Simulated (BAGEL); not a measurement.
**One shape, several levels: triplet GeSiH4O2**

Aim: a comparison of 5 runs (UHF/STO-3G, ROHF/6-31G*, UHF/6-31G*, ROHF/def2-SVP, UHF/def2-SVP) of triplet GeSiH4O2. 

The results are computed with BAGEL 1.2.2.

### 1 The structure to begin with

GeSiH4O2: 8 atoms, total charge 0, spin state triplet. SMILES of the parent species: `[OH][Ge][O][SiH3]`. The shape is that of a PBE0-D4/def2-TZVP optimisation. This is one conformer, not always the lowest. That shape belongs to the parent species and isn't relaxed for this state.

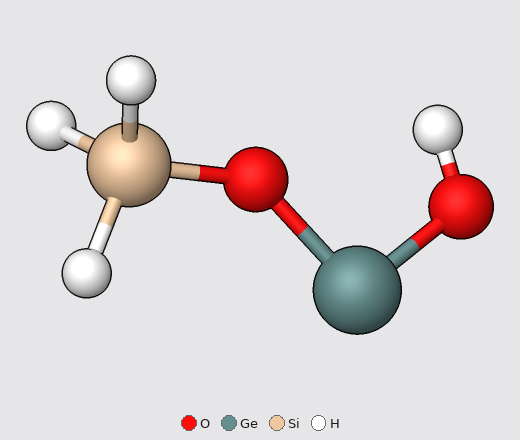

The structure, seen from a chosen angle (oxygen red, germanium teal, silicon light orange, hydrogen white).

### 2 A single-point energy at UHF/STO-3G (density fitting with cc-pvqz-jkfit) (run 1)

Input file job.json:

```json
{ "bagel" : [

{
  "title" : "molecule",
  "basis" : "sto-3g",
  "df_basis" : "cc-pvqz-jkfit",
  "angstrom" : "true",
  "geometry" : [
    { "atom" : "O", "xyz" : [    1.410100,    2.505300,    0.149500 ] },
    { "atom" : "Ge", "xyz" : [    1.623900,    0.902600,   -0.581400 ] },
    { "atom" : "O", "xyz" : [    0.084300,    0.200200,    0.031000 ] },
    { "atom" : "Si", "xyz" : [   -0.715100,   -1.229100,   -0.056600 ] },
    { "atom" : "H", "xyz" : [    0.587200,    2.577300,    0.646600 ] },
    { "atom" : "H", "xyz" : [   -2.046000,   -1.018000,   -0.682500 ] },
    { "atom" : "H", "xyz" : [    0.048600,   -2.214700,   -0.872700 ] },
    { "atom" : "H", "xyz" : [   -0.900800,   -1.780800,    1.310300 ] }
  ]
},
{ "title" : "uhf", "nopen" : 2 },
{ "title" : "print", "file" : "orbitals.molden", "orbitals" : "true" }

]}
```

On the command line:

```console
$ BAGEL_NUM_THREADS=1 BAGEL job.json > job.out
```

Log:

```text
* using 1 threads per process

  ===============================================================
  ===============================================================

  *** Geometry ***

  { "atom" : "O", "xyz" : [      2.664703,      4.734331,      0.282514 ] },
  { "atom" : "Ge", "xyz" : [      3.068726,      1.705667,     -1.098687 ] },
  { "atom" : "O", "xyz" : [      0.159304,      0.378323,      0.058582 ] },
  { "atom" : "Si", "xyz" : [     -1.351343,     -2.322662,     -0.106958 ] },
  { "atom" : "H", "xyz" : [      1.109647,      4.870391,      1.221897 ] },
  { "atom" : "H", "xyz" : [     -3.866380,     -1.923741,     -1.289738 ] },
  { "atom" : "H", "xyz" : [      0.091841,     -4.185176,     -1.649164 ] },
  { "atom" : "H", "xyz" : [     -1.702265,     -3.365224,      2.476108 ] },

  Number of auxiliary basis functions:      782

  Since a DF basis is specified, we compute 2- and 3-index integrals:
    o Being stored without compression. Storage requirement is 0.011 GB

  Number of basis functions:       41
  Number of electrons      :       66

    * METHOD: MOLECULE                             0.66

  *** Open-shell HF ***

  === Nuclear Repulsion ===
   339.7826885601

      * DIIS with orbital gradients will be used.

  === UHF iteration (sto-3g) ===
      0      -2487.19793078          0.02256440           0.21
      1      -2487.27659682          0.00716764           0.20
      2      -2487.28562809          0.00308310           0.21
      3      -2487.28728433          0.00081346           0.21
      4      -2487.28774785          0.00034256           0.21
      5      -2487.28787617          0.00015853           0.21
      6      -2487.28794190          0.00007907           0.21
      7      -2487.28796075          0.00004840           0.20
      8      -2487.28796853          0.00002011           0.21
      9      -2487.28796935          0.00001568           0.21
     10      -2487.28796998          0.00000924           0.21
     11      -2487.28797027          0.00000637           0.21
     12      -2487.28797042          0.00000251           0.21
     13      -2487.28797044          0.00000100           0.21
     14      -2487.28797044          0.00000062           0.21
     15      -2487.28797044          0.00000036           0.20
     16      -2487.28797044          0.00000020           0.21
     17      -2487.28797044          0.00000009           0.21
     18      -2487.28797044          0.00000006           0.20
     19      -2487.28797044          0.00000003           0.20
     20      -2487.28797044          0.00000002           0.21
     21      -2487.28797044          0.00000001           0.21
     22      -2487.28797044          0.00000001           0.20
    * SCF iteration converged.

    * S^2 (UHF) is 2.0167

    * Permanent dipole moment:
           (   -0.038250,     0.765000,     0.312833) a.u.

    * METHOD: UHF                                  4.96

    * METHOD: PRINT                                0.00

  ===============================================================
```

Wall time 6 s (1 thread of Arm Neoverse V1, shared host); peak memory 0.11 GiB.

### 3 A single-point energy at ROHF/6-31G(d) (density fitting with cc-pvqz-jkfit, spherical functions) (run 2)

Input file job.json:

```json
{ "bagel" : [

{
  "title" : "molecule",
  "basis" : "6-31gs.json",
  "df_basis" : "cc-pvqz-jkfit",
  "angstrom" : "true",
  "geometry" : [
    { "atom" : "O", "xyz" : [       1.410100,       2.505300,       0.149500 ] },
    { "atom" : "Ge", "xyz" : [       1.623900,       0.902600,      -0.581400 ] },
    { "atom" : "O", "xyz" : [       0.084300,       0.200200,       0.031000 ] },
    { "atom" : "Si", "xyz" : [      -0.715100,      -1.229100,      -0.056600 ] },
    { "atom" : "H", "xyz" : [       0.587200,       2.577300,       0.646600 ] },
    { "atom" : "H", "xyz" : [      -2.046000,      -1.018000,      -0.682500 ] },
    { "atom" : "H", "xyz" : [       0.048600,      -2.214700,      -0.872700 ] },
    { "atom" : "H", "xyz" : [      -0.900800,      -1.780800,       1.310300 ] }
  ]
},

{
  "title" : "rohf",
  "nopen" : 2
},

{
  "title" : "print",
  "file" : "orbitals.molden",
  "orbitals" : "true"
}

]}
```

The basis set 6-31G* is read from a file made from the Basis Set Exchange's data (not shown).

On the command line:

```console
$ BAGEL_NUM_THREADS=1 BAGEL job.json > job.out
```

Log:

```text
* using 1 threads per process

  ===============================================================
  ===============================================================

  *** Geometry ***

  { "atom" : "O", "xyz" : [      2.664703,      4.734331,      0.282514 ] },
  { "atom" : "Ge", "xyz" : [      3.068726,      1.705667,     -1.098687 ] },
  { "atom" : "O", "xyz" : [      0.159304,      0.378323,      0.058582 ] },
  { "atom" : "Si", "xyz" : [     -1.351343,     -2.322662,     -0.106958 ] },
  { "atom" : "H", "xyz" : [      1.109647,      4.870391,      1.221897 ] },
  { "atom" : "H", "xyz" : [     -3.866380,     -1.923741,     -1.289738 ] },
  { "atom" : "H", "xyz" : [      0.091841,     -4.185176,     -1.649164 ] },
  { "atom" : "H", "xyz" : [     -1.702265,     -3.365224,      2.476108 ] },

  Number of auxiliary basis functions:      782

  Since a DF basis is specified, we compute 2- and 3-index integrals:
    o Being stored without compression. Storage requirement is 0.046 GB

  Number of basis functions:       86
  Number of electrons      :       66

    * METHOD: MOLECULE                             0.82

  *** Open-shell HF ***

  === Nuclear Repulsion ===
   339.7826885601

      * DIIS with orbital gradients will be used.

  === ROHF iteration (6-31gs.json) ===
      0      -2515.69147777          0.04370908           0.47
      1      -2515.84849074          0.03428206           0.46
      2      -2515.92799602          0.02496289           0.47
      3      -2516.01346819          0.00142730           0.48
      4      -2516.01470212          0.00083273           0.48
      5      -2516.01520589          0.00032896           0.47
      6      -2516.01536625          0.00014282           0.47
      7      -2516.01542126          0.00006924           0.47
      8      -2516.01543329          0.00001838           0.47
      9      -2516.01543850          0.00000540           0.47
     10      -2516.01543913          0.00000197           0.46
     11      -2516.01543907          0.00000086           0.47
     12      -2516.01543911          0.00000037           0.46
     13      -2516.01543909          0.00000014           0.47
     14      -2516.01543910          0.00000008           0.48
     15      -2516.01543911          0.00000003           0.47
     16      -2516.01543911          0.00000002           0.47
     17      -2516.01543911          0.00000001           0.48
    * SCF iteration converged.

    * S^2 (ROHF) is 2.0000

    * Permanent dipole moment:
           (   -0.148705,     0.589097,     0.308927) a.u.

    * METHOD: ROHF                                 8.92

    * METHOD: PRINT                                0.02

  ===============================================================
```

Wall time 9.9 s (1 thread of Arm Neoverse V1, shared host); peak memory 0.2 GiB.

Run 3 isn't shown in full; the table further down has it.

### 4 A single-point energy at ROHF/def2-SVP (density fitting with cc-pvqz-jkfit) (run 4)

Input file calc.json:

```json
{ "bagel": [

{
  "title": "molecule",
  "basis": "svp",
  "df_basis": "cc-pvqz-jkfit",
  "angstrom": true,
  "geometry": [
    { "atom": "O", "xyz": [       1.410100,       2.505300,       0.149500 ] },
    { "atom": "Ge", "xyz": [       1.623900,       0.902600,      -0.581400 ] },
    { "atom": "O", "xyz": [       0.084300,       0.200200,       0.031000 ] },
    { "atom": "Si", "xyz": [      -0.715100,      -1.229100,      -0.056600 ] },
    { "atom": "H", "xyz": [       0.587200,       2.577300,       0.646600 ] },
    { "atom": "H", "xyz": [      -2.046000,      -1.018000,      -0.682500 ] },
    { "atom": "H", "xyz": [       0.048600,      -2.214700,      -0.872700 ] },
    { "atom": "H", "xyz": [      -0.900800,      -1.780800,       1.310300 ] }
  ]
},

{ "title": "rohf", "nopen": 2 },

{ "title": "print", "file": "orbitals.molden", "orbitals": true }

]}
```

On the command line:

```console
$ BAGEL_NUM_THREADS=1 BAGEL calc.json > calc.out
```

Log:

```text
* using 1 threads per process

  ===============================================================
  ===============================================================

  *** Geometry ***

  { "atom" : "O", "xyz" : [      2.664703,      4.734331,      0.282514 ] },
  { "atom" : "Ge", "xyz" : [      3.068726,      1.705667,     -1.098687 ] },
  { "atom" : "O", "xyz" : [      0.159304,      0.378323,      0.058582 ] },
  { "atom" : "Si", "xyz" : [     -1.351343,     -2.322662,     -0.106958 ] },
  { "atom" : "H", "xyz" : [      1.109647,      4.870391,      1.221897 ] },
  { "atom" : "H", "xyz" : [     -3.866380,     -1.923741,     -1.289738 ] },
  { "atom" : "H", "xyz" : [      0.091841,     -4.185176,     -1.649164 ] },
  { "atom" : "H", "xyz" : [     -1.702265,     -3.365224,      2.476108 ] },

  Number of auxiliary basis functions:      782

  Since a DF basis is specified, we compute 2- and 3-index integrals:
    o Being stored without compression. Storage requirement is 0.060 GB

  Number of basis functions:       98
  Number of electrons      :       66

    * METHOD: MOLECULE                             0.77

  *** Open-shell HF ***

  === Nuclear Repulsion ===
   339.7826885601

      * DIIS with orbital gradients will be used.

  === ROHF iteration (svp) ===
      0      -2515.56557439          0.03693103           0.55
      1      -2515.71364061          0.02873469           0.54
      2      -2515.78432718          0.02062790           0.54
      3      -2515.85775336          0.00121429           0.53
      4      -2515.85876930          0.00069194           0.53
      5      -2515.85916066          0.00025729           0.54
      6      -2515.85927316          0.00011048           0.55
      7      -2515.85931241          0.00005180           0.54
      8      -2515.85932140          0.00001396           0.55
      9      -2515.85932570          0.00000410           0.55
     10      -2515.85932608          0.00000144           0.55
     11      -2515.85932607          0.00000066           0.56
     12      -2515.85932611          0.00000026           0.56
     13      -2515.85932610          0.00000009           0.56
     14      -2515.85932610          0.00000005           0.56
     15      -2515.85932611          0.00000002           0.55
     16      -2515.85932611          0.00000001           0.53
    * SCF iteration converged.

    * S^2 (ROHF) is 2.0000

    * Permanent dipole moment:
           (   -0.190959,     0.560600,     0.322280) a.u.

    * METHOD: ROHF                                 9.77

    * METHOD: PRINT                                0.02

  ===============================================================
```

Run time: 11 s. Hardware: 1 thread of Arm Neoverse V1, shared host; peak memory 0.22 GiB.

### 5 The energy at UHF/def2-SVP (density fitting with cc-pvqz-jkfit) (run 5)

Input file input.json:

```json
{ "bagel" : [

{
  "title" : "molecule",
  "basis" : "svp",
  "df_basis" : "cc-pvqz-jkfit",
  "angstrom" : true,
  "geometry" : [
    { "atom" : "O", "xyz" : [    1.410100,    2.505300,    0.149500 ] },
    { "atom" : "Ge", "xyz" : [    1.623900,    0.902600,   -0.581400 ] },
    { "atom" : "O", "xyz" : [    0.084300,    0.200200,    0.031000 ] },
    { "atom" : "Si", "xyz" : [   -0.715100,   -1.229100,   -0.056600 ] },
    { "atom" : "H", "xyz" : [    0.587200,    2.577300,    0.646600 ] },
    { "atom" : "H", "xyz" : [   -2.046000,   -1.018000,   -0.682500 ] },
    { "atom" : "H", "xyz" : [    0.048600,   -2.214700,   -0.872700 ] },
    { "atom" : "H", "xyz" : [   -0.900800,   -1.780800,    1.310300 ] }
  ]
},
{
  "title" : "uhf",
  "nopen" : 2
},
{
  "title" : "print",
  "file" : "orbitals.molden",
  "orbitals" : true
}

]}
```

On the command line:

```console
$ BAGEL_NUM_THREADS=1 BAGEL input.json > input.out
```

Log:

```text
* using 1 threads per process

  ===============================================================
  ===============================================================

  *** Geometry ***

  { "atom" : "O", "xyz" : [      2.664703,      4.734331,      0.282514 ] },
  { "atom" : "Ge", "xyz" : [      3.068726,      1.705667,     -1.098687 ] },
  { "atom" : "O", "xyz" : [      0.159304,      0.378323,      0.058582 ] },
  { "atom" : "Si", "xyz" : [     -1.351343,     -2.322662,     -0.106958 ] },
  { "atom" : "H", "xyz" : [      1.109647,      4.870391,      1.221897 ] },
  { "atom" : "H", "xyz" : [     -3.866380,     -1.923741,     -1.289738 ] },
  { "atom" : "H", "xyz" : [      0.091841,     -4.185176,     -1.649164 ] },
  { "atom" : "H", "xyz" : [     -1.702265,     -3.365224,      2.476108 ] },

  Number of auxiliary basis functions:      782

  Since a DF basis is specified, we compute 2- and 3-index integrals:
    o Being stored without compression. Storage requirement is 0.060 GB

  Number of basis functions:       98
  Number of electrons      :       66

    * METHOD: MOLECULE                             0.77

  *** Open-shell HF ***

  === Nuclear Repulsion ===
   339.7826885601

      * DIIS with orbital gradients will be used.

  === UHF iteration (svp) ===
      0      -2515.56557439          0.03693103           0.53
      1      -2515.72085465          0.02843228           0.53
      2      -2515.79178683          0.02014724           0.54
      3      -2515.86067715          0.00107234           0.53
      4      -2515.86152589          0.00058220           0.54
      5      -2515.86172830          0.00019876           0.53
      6      -2515.86179237          0.00010333           0.53
      7      -2515.86181543          0.00005661           0.53
      8      -2515.86182658          0.00001678           0.53
      9      -2515.86182875          0.00000747           0.53
     10      -2515.86182937          0.00000363           0.55
     11      -2515.86182950          0.00000211           0.55
     12      -2515.86182954          0.00000086           0.54
     13      -2515.86182955          0.00000035           0.54
     14      -2515.86182955          0.00000019           0.54
     15      -2515.86182955          0.00000012           0.54
     16      -2515.86182955          0.00000008           0.54
     17      -2515.86182955          0.00000004           0.54
     18      -2515.86182955          0.00000002           0.53
     19      -2515.86182955          0.00000001           0.53
     20      -2515.86182955          0.00000001           0.54
    * SCF iteration converged.

    * S^2 (UHF) is 2.0067

    * Permanent dipole moment:
           (   -0.176159,     0.559038,     0.313242) a.u.

    * METHOD: UHF                                 11.71

    * METHOD: PRINT                                0.02

  ===============================================================
```

Run time: 13 s. Hardware: 1 thread of Arm Neoverse V1, shared host; peak memory 0.22 GiB.

### 6 All runs side by side

```
run                                                                  level   energy (Eh)  dipole moment (D)   ⟨S²⟩  wall time
  1                        UHF/STO-3G (density fitting with cc-pvqz-jkfit)  -2487.287970               2.10  2.017        6 s
  2  ROHF/6-31G* (density fitting with cc-pvqz-jkfit, spherical functions)  -2516.015439               1.73  2.000      9.9 s
  3   UHF/6-31G* (density fitting with cc-pvqz-jkfit, spherical functions)  -2516.018065               1.70  2.007       12 s
  4                     ROHF/def2-SVP (density fitting with cc-pvqz-jkfit)  -2515.859326               1.71  2.000       11 s
  5                      UHF/def2-SVP (density fitting with cc-pvqz-jkfit)  -2515.861830               1.69  2.007       13 s
```

### 7 Results

```
            quantity           value
 run 5: total energy  -2515.86183 Eh
run 5: dipole moment          1.69 D
         run 5: ⟨S²⟩           2.007
```

What this shows: The dipole moment (its size) runs from 1.69 D (UHF/def2-SVP) to 2.10 D (UHF/STO-3G). In run 1 the basis is minimal, so the values are rough. All runs together took 52 s, the longest 13 s.
